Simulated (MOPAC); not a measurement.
# Frequency calculation, with input and output: C2H3AlF2 (part 1 of 2)

System: C2H3AlF2, SMILES C=[CH][Al]([F])[F].
Method: PM6-D3H4, closed shell, dispersion D3H4 (MOPAC 23.2.5).

The geometry was optimised with PM6-D3H4.

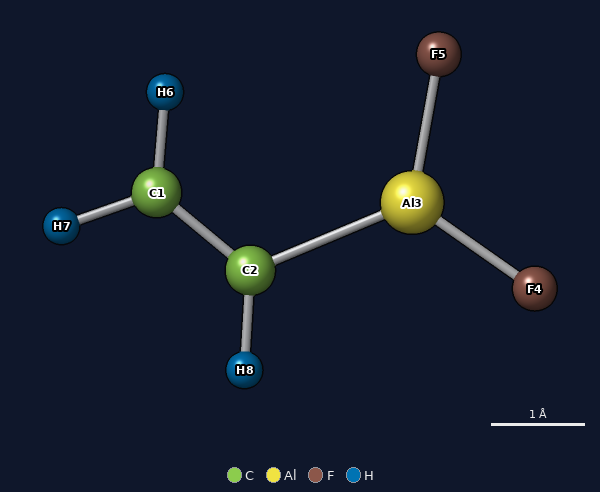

**Figure 1.** The structure (ball-and-stick view, seen on its broad side; atoms are numbered from 1 in the order of the input). Sticks mark near contacts. Bond lengths as drawn: Al–C 1.90 Å, Al–F 1.63 Å, C–C 1.33 Å and C–H 1.08 to 1.09 Å.

### The input (c2h3alf2.mop)
```
THERMO(298,398,100) FORCE SINGLET PM6-D3H4 AUX(PRECISION=6) THREADS=1

C=[CH][Al]([F])[F]
C      0.434930 +1     0.014261 +1     1.302532 +1
C     -0.239515 +1    -0.586569 +1     0.331074 +1
Al    -0.273829 +1     0.253868 +1    -1.375615 +1
F     -1.077590 +1    -0.379041 +1    -2.643983 +1
F      0.496219 +1     1.658045 +1    -1.680654 +1
H      0.975262 +1     0.958419 +1     1.199751 +1
H      0.490652 +1    -0.421024 +1     2.305469 +1
H     -0.782069 +1    -1.520783 +1     0.407471 +1
```

Hardware: 1 thread of Arm Neoverse N1, 16 GiB of memory available, shared host.

Command:
```bash
mopac c2h3alf2.mop
```

### Log
```
MOPAC v23.2.5
PM6-D3H4 CALCULATION RESULTS

 *  PM6-D3H4   - CORRECT DISPERSION AND HYDROGEN BOND TERMS USING THE D3H4 METHOD
 *  SINGLET    - SPIN STATE DEFINED AS A SINGLET
 *  FORCE      - FORCE CALCULATION SPECIFIED
 *  THREADS=1  - MULTI-THREADING NOT USED
 *  AUX        - OUTPUT AUXILIARY INFORMATION
 *  THERMO     - THERMODYNAMIC QUANTITIES TO BE CALCULATED
THERMO(298,398,100) FORCE SINGLET PM6-D3H4 AUX(PRECISION=6) THREADS=1

 C=[CH][Al]([F])[F]
   ATOM   CHEMICAL          X               Y               Z
  NUMBER   SYMBOL      (ANGSTROMS)     (ANGSTROMS)     (ANGSTROMS)

     1       C          0.43493000  *   0.01426100  *   1.30253200  *
     2       C         -0.23951500  *  -0.58656900  *   0.33107400  *
     3      Al         -0.27382900  *   0.25386800  *  -1.37561500  *
     4       F         -1.07759000  *  -0.37904100  *  -2.64398300  *
     5       F          0.49621900  *   1.65804500  *  -1.68065400  *
     6       H          0.97526200  *   0.95841900  *   1.19975100  *
     7       H          0.49065200  *  -0.42102400  *   2.30546900  *
     8       H         -0.78206900  *  -1.52078300  *   0.40747100  *

          CARTESIAN COORDINATES

    NO.       ATOM           X           Y           Z

     1         C          0.4349      0.0143      1.3025
     2         C         -0.2395     -0.5866      0.3311
     3        Al         -0.2738      0.2539     -1.3756
     4         F         -1.0776     -0.3790     -2.6440
     5         F          0.4962      1.6580     -1.6807
     6         H          0.9753      0.9584      1.1998
     7         H          0.4907     -0.4210      2.3055
     8         H         -0.7821     -1.5208      0.4075

           Empirical Formula: C2 H3 Al F2  =     8 atoms

      MOLECULAR POINT GROUP   :   Cs

 SINGLET STATE CALCULATION

      RHF CALCULATION, NO. OF DOUBLY OCCUPIED LEVELS = 14

          HEAT OF FORMATION =    -183.042600 KCALS/MOLE

          CARTESIAN COORDINATE DERIVATIVES

   NUMBER  ATOM         X            Y            Z

     1       C      0.072815    -0.012867    -0.009955
     2       C     -0.075044    -0.003370    -0.014640
     3      Al      0.060848    -0.027341     0.000169
     4       F     -0.047574     0.006255    -0.004456
     5       F     -0.001673     0.021526     0.009065
     6       H     -0.006696     0.007092    -0.001341
     7       H      0.007471    -0.001868     0.007325
     8       H     -0.010146     0.010573     0.013834

 DIPOLE           X         Y         Z       TOTAL
 POINT-CHG.    -1.595    -2.279    -0.000     2.781
 HYBRID         0.033     0.100    -0.000     0.105
 SUM           -1.562    -2.178    -0.000     2.681

          GRADIENT NORM =   0.13914

          MOLECULAR WEIGHT =   92.02

          ROTATIONAL CONSTANTS IN CM(-1)

          A =    0.21963136   B =    0.09405046   C =    0.06585199

           PRINCIPAL MOMENTS OF INERTIA IN UNITS OF 10**(-40)*GRAM-CM**2

          A =      127.4533   B =      297.6355   C =      425.0859

          ORIENTATION OF MOLECULE IN FORCE CALCULATION

    NO.       ATOM         X         Y         Z

     1          C      -1.9137   -1.4985   -0.0000
     2          C      -0.5872   -1.4985   -0.0000
     3         Al       0.2995    0.1850   -0.0000
     4          F       1.9237    0.3158   -0.0125
     5          F      -0.5046    1.6031    0.0125
     6          H      -2.5408   -0.6037    0.0001
     7          H      -2.4793   -2.4357   -0.0000
     8          H       0.0559   -2.3699   -0.0000

    FIRST DERIVATIVES WILL BE USED IN THE CALCULATION OF SECOND DERIVATIVES

          ESTIMATED TIME TO COMPLETE CALCULATION =        0.38 SECONDS

    FOR POINT-GROUP Cs   THERE ARE   2 UNIQUE SYMMETRY FUNCTIONS.

 STEP:   1 TIME =     0.01 SECS, INTEGRAL =      0.01 TIME LEFT: 172799.98
 STEP:   2 TIME =     0.01 SECS, INTEGRAL =      0.02 TIME LEFT: 172799.98
 STEP:   3 TIME =     0.01 SECS, INTEGRAL =      0.02 TIME LEFT: 172799.97
 STEP:   4 TIME =     0.01 SECS, INTEGRAL =      0.03 TIME LEFT: 172799.96
 STEP:   5 TIME =     0.01 SECS, INTEGRAL =      0.04 TIME LEFT: 172799.95
 STEP:   6 TIME =     0.01 SECS, INTEGRAL =      0.05 TIME LEFT: 172799.95
 STEP:   7 TIME =     0.01 SECS, INTEGRAL =      0.05 TIME LEFT: 172799.94
 STEP:   8 TIME =     0.01 SECS, INTEGRAL =      0.06 TIME LEFT: 172799.93
 STEP:   9 TIME =     0.01 SECS, INTEGRAL =      0.07 TIME LEFT: 172799.92
 STEP:  10 TIME =     0.01 SECS, INTEGRAL =      0.08 TIME LEFT: 172799.91
 STEP:  11 TIME =     0.01 SECS, INTEGRAL =      0.09 TIME LEFT: 172799.91
 STEP:  12 TIME =     0.01 SECS, INTEGRAL =      0.09 TIME LEFT: 172799.90
 STEP:  13 TIME =     0.01 SECS, INTEGRAL =      0.10 TIME LEFT: 172799.89
 STEP:  14 TIME =     0.01 SECS, INTEGRAL =      0.11 TIME LEFT: 172799.88
 STEP:  15 TIME =     0.01 SECS, INTEGRAL =      0.12 TIME LEFT: 172799.88
 STEP:  16 TIME =     0.01 SECS, INTEGRAL =      0.12 TIME LEFT: 172799.87
 STEP:  17 TIME =     0.01 SECS, INTEGRAL =      0.13 TIME LEFT: 172799.86
 STEP:  18 TIME =     0.01 SECS, INTEGRAL =      0.14 TIME LEFT: 172799.85
 STEP:  19 TIME =     0.01 SECS, INTEGRAL =      0.15 TIME LEFT: 172799.84
 STEP:  20 TIME =     0.01 SECS, INTEGRAL =      0.16 TIME LEFT: 172799.84
 STEP:  21 TIME =     0.01 SECS, INTEGRAL =      0.16 TIME LEFT: 172799.83
 STEP:  22 TIME =     0.01 SECS, INTEGRAL =      0.17 TIME LEFT: 172799.82
 STEP:  23 TIME =     0.01 SECS, INTEGRAL =      0.18 TIME LEFT: 172799.81
 STEP:  24 TIME =     0.01 SECS, INTEGRAL =      0.19 TIME LEFT: 172799.80

(To convert to Hartree/Bohr^2, multiply by (10^(-21) x N x a0^2)/(4.184 x 627.51) =  0.0642)

           FORCE MATRIX IN MILLIDYNES/ANGSTROM

                  C  1       C  2      Al  3       F  4       F  5       H  6
 ------------------------------------------------------------------------------
     C    1  37.137606
     C    2  32.929193  37.434999
    Al    3   0.483226   4.098141  12.145426
     F    4   0.081539   0.300546   5.839332   6.364531
     F    5   0.022276   0.321706   5.797734   0.422821   6.342481
     H    6   3.528737   0.692866   0.158613   0.016403   0.025010   4.302333
     H    7   3.486102   0.764937   0.134985   0.019699   0.018051   0.580320
     H    8   0.691944   3.627300   0.485342   0.034999   0.063104   0.155200

                  H  7       H  8
 ------------------------------
     H    7   4.288101
     H    8   0.067694   4.361340

          HEAT OF FORMATION =    -183.042600 KCALS/MOLE

          ZERO POINT ENERGY      30.730 KCAL/MOL

           NORMAL COORDINATE ANALYSIS (Total motion = 1 Angstrom)

   Root No.       1         2         3         4         5         6         7         8

                 1 A"      1 A'      2 A'      2 A"      3 A'      3 A"      4 A'      4 A"

                  66.3     148.8     226.0     255.0     369.7     537.5     765.8     950.3

           1   -0.0006    0.0245   -0.0749   -0.0001    0.0916    0.0001    0.0323    0.0001
           2    0.0005   -0.1320   -0.0599    0.0001    0.0965   -0.0001    0.0403   -0.0001
           3   -0.0977   -0.0010    0.0002   -0.0171    0.0000    0.0163   -0.0001    0.0218
           4    0.0006    0.0239   -0.0744   -0.0002    0.0911   -0.0005    0.0286   -0.0005
           5   -0.0005    0.0055   -0.0698    0.0002   -0.0827    0.0004    0.1386    0.0004
           6    0.1075   -0.0004    0.0003   -0.0400   -0.0008   -0.0822    0.0005   -0.0761
           7    0.0002   -0.0515   -0.0229    0.0008   -0.0580    0.0002   -0.0052    0.0000
           8   -0.0001    0.0463   -0.0934   -0.0007   -0.0225   -0.0002   -0.0125   -0.0000
           9    0.0265    0.0006   -0.0003    0.1367    0.0002    0.0339   -0.0000    0.0050
          10   -0.0004   -0.0379   -0.0477   -0.0004   -0.0667   -0.0001   -0.0882   -0.0000
          11    0.0003   -0.0807    0.2000    0.0003   -0.0131    0.0000   -0.0060    0.0000
          12   -0.0662   -0.0002    0.0014   -0.0690    0.0004   -0.0093    0.0006   -0.0012
          13    0.0002    0.0719    0.1874   -0.0005    0.0221   -0.0000    0.0476   -0.0000
          14   -0.0001    0.1122    0.0250    0.0004    0.0214    0.0000   -0.0872    0.0000
          15    0.0260    0.0004   -0.0013   -0.0752   -0.0002   -0.0074   -0.0007   -0.0009
          16   -0.0017   -0.0622   -0.0668    0.0012    0.2084   -0.0019   -0.1390    0.0011
          17    0.0015   -0.1946   -0.0540   -0.0010    0.1835    0.0017   -0.0921   -0.0010
          18   -0.2921   -0.0006   -0.0000    0.2002   -0.0004   -0.3291    0.0002    0.1939
          19   -0.0005    0.1232   -0.0822   -0.0013   -0.0561    0.0025    0.2498   -0.0010
          20    0.0004   -0.1914   -0.0563    0.0011    0.1872   -0.0021   -0.1012    0.0009
          21   -0.0802   -0.0020    0.0003   -0.2185    0.0014    0.4230   -0.0022   -0.1706
          22    0.0018    0.1019   -0.0925   -0.0014    0.0629    0.0006    0.0676    0.0031
          23   -0.0015    0.0586   -0.0852    0.0012   -0.0902   -0.0005    0.1550   -0.0027
          24    0.3038   -0.0007    0.0005   -0.2433   -0.0005    0.0988    0.0003    0.5304

   Root No.       9        10        11        12        13        14        15        16

                 5 A'      6 A'      7 A'      5 A"      8 A'      9 A'     10 A'     11 A'

                 970.7    1019.1    1073.0    1083.4    1248.5    1428.7    2674.1    2707.7

           1   -0.0164    0.0019   -0.0009   -0.0006   -0.0308   -0.0312   -0.0208    0.0360
           2   -0.0663   -0.0000    0.0369    0.0005    0.0506   -0.0022   -0.0431   -0.0285
           3   -0.0003   -0.0001    0.0002   -0.0965    0.0004    0.0003   -0.0001   -0.0003
           4   -0.0142    0.0017    0.0012    0.0001   -0.0272   -0.0333    0.0192   -0.0370
           5   -0.0178   -0.0106   -0.0688   -0.0001   -0.0921   -0.0098    0.0112   -0.0274
           6   -0.0000   -0.0001   -0.0003    0.0198   -0.0003    0.0002    0.0000    0.0000
           7    0.0351    0.1968    0.0053    0.0000    0.0195   -0.0003    0.0001    0.0003
           8    0.0719   -0.0722    0.0544   -0.0000    0.0157    0.0039    0.0006   -0.0003
           9    0.0002   -0.0015    0.0002    0.0016   -0.0000    0.0000    0.0000   -0.0000
          10   -0.0620   -0.1955   -0.0113   -0.0000   -0.0117    0.0003   -0.0002    0.0003
          11   -0.0052   -0.0182   -0.0019    0.0000   -0.0006    0.0001   -0.0001    0.0001
          12    0.0004    0.0012    0.0001   -0.0002    0.0002   -0.0001    0.0001   -0.0001
          13    0.0333   -0.0776    0.0179   -0.0000    0.0015    0.0007    0.0001   -0.0001
          14   -0.0611    0.1414   -0.0300    0.0000   -0.0034   -0.0013   -0.0001    0.0002
          15   -0.0005    0.0011   -0.0004   -0.0003   -0.0002   -0.0000   -0.0001    0.0001
          16    0.2380   -0.0393   -0.1763    0.0025   -0.1706    0.3886   -0.2712   -0.0022
          17    0.1401   -0.0386   -0.1143   -0.0022   -0.0666    0.2711    0.3572   -0.0451
          18   -0.0008   -0.0002    0.0005    0.4231    0.0005   -0.0008    0.0033   -0.0001
          19   -0.3240    0.0809    0.1790    0.0024    0.0987    0.3743    0.1524    0.2413
          20    0.1498   -0.0542   -0.0973   -0.0020   -0.0528   -0.2262    0.1976    0.3929
          21    0.0026   -0.0009   -0.0015    0.4028   -0.0009   -0.0032    0.0001    0.0006
          22    0.0518   -0.2059   -0.2732    0.0003    0.4332   -0.0049    0.1367   -0.2400
          23    0.0374   -0.1708   -0.2631   -0.0003    0.2677    0.0164   -0.1859    0.3209
          24   -0.0001    0.0004    0.0004    0.0555   -0.0011    0.0001   -0.0016    0.0029

   Root No.      17        18

                12 A'     13 A'

                2788.2    3183.0

           1    0.0134    0.2047
           2   -0.0038   -0.0003
           3   -0.0001   -0.0010
           4    0.0304   -0.2006
           5   -0.0204    0.0085
           6   -0.0003    0.0013
           7    0.0000    0.0009
           8   -0.0005    0.0021
           9   -0.0000   -0.0000
          10   -0.0000    0.0002
          11   -0.0001    0.0002
          12    0.0000   -0.0002
          13    0.0001    0.0000
          14    0.0000   -0.0003
          15   -0.0000    0.0001
          16   -0.1792   -0.1159
          17    0.2711    0.1667
          18    0.0024    0.0018
          19   -0.1329   -0.0911
          20   -0.2429   -0.1529
          21   -0.0005    0.0000
          22   -0.2105    0.1279
          23    0.2758   -0.1672
          24    0.0027   -0.0017

           MASS-WEIGHTED COORDINATE ANALYSIS (NORMAL COORDINATES)

   Root No.       1         2         3         4         5         6         7         8

                 1 A"      1 A'      2 A'      2 A"      3 A'      3 A"      4 A'      4 A"

                  66.3     148.8     226.0     255.0     369.7     537.5     765.8     950.3

           1   -0.0027    0.0872   -0.1836   -0.0004    0.3709    0.0005    0.1299    0.0007
           2    0.0023   -0.4693   -0.1468    0.0003    0.3908   -0.0004    0.1618   -0.0006
           3   -0.4550   -0.0036    0.0004   -0.0634    0.0001    0.0875   -0.0005    0.1156
           4    0.0030    0.0849   -0.1822   -0.0009    0.3686   -0.0026    0.1148   -0.0024
           5   -0.0025    0.0197   -0.1711    0.0008   -0.3347    0.0022    0.5570    0.0021
           6    0.5005   -0.0012    0.0006   -0.1483   -0.0033   -0.4408    0.0019   -0.4036
           7    0.0011   -0.2747   -0.0841    0.0045   -0.3517    0.0016   -0.0312    0.0002
           8   -0.0009    0.2469   -0.3429   -0.0038   -0.1366   -0.0014   -0.0754   -0.0002
           9    0.1850    0.0030   -0.0012    0.7600    0.0013    0.2724   -0.0001    0.0397
          10   -0.0023   -0.1696   -0.1470   -0.0019   -0.3394   -0.0004   -0.4459   -0.0000
          11    0.0019   -0.3608    0.6163    0.0016   -0.0666    0.0003   -0.0305    0.0000
          12   -0.3875   -0.0008    0.0044   -0.3217    0.0020   -0.0629    0.0030   -0.0081
          13    0.0009    0.3215    0.5776   -0.0021    0.1124   -0.0003    0.2407   -0.0000
          14   -0.0007    0.5018    0.0770    0.0018    0.1091    0.0002   -0.4409    0.0000
          15    0.1522    0.0019   -0.0040   -0.3510   -0.0012   -0.0497   -0.0035   -0.0062
          16   -0.0023   -0.0640   -0.0474    0.0013    0.2444   -0.0030   -0.1618    0.0018
          17    0.0020   -0.2005   -0.0384   -0.0011    0.2152    0.0026   -0.1072   -0.0015
          18   -0.3940   -0.0007   -0.0000    0.2151   -0.0004   -0.5115    0.0003    0.2980
          19   -0.0006    0.1269   -0.0583   -0.0014   -0.0658    0.0039    0.2907   -0.0016
          20    0.0005   -0.1972   -0.0399    0.0012    0.2195   -0.0033   -0.1178    0.0013
          21   -0.1082   -0.0021    0.0002   -0.2348    0.0017    0.6574   -0.0025   -0.2622
          22    0.0024    0.1049   -0.0656   -0.0015    0.0738    0.0009    0.0787    0.0048
          23   -0.0021    0.0604   -0.0605    0.0013   -0.1057   -0.0008    0.1804   -0.0041
          24    0.4098   -0.0007    0.0003   -0.2614   -0.0006    0.1535    0.0004    0.8151

   Root No.       9        10        11        12        13        14        15        16

                 5 A'      6 A'      7 A'      5 A"      8 A'      9 A'     10 A'     11 A'

                 970.7    1019.1    1073.0    1083.4    1248.5    1428.7    2674.1    2707.7
```

Cost: the MOPAC run behind this (8 atoms in its input) took 0.28 s of wall time on one thread of Arm Neoverse N1. The machine was shared with other jobs, which can slow a run.
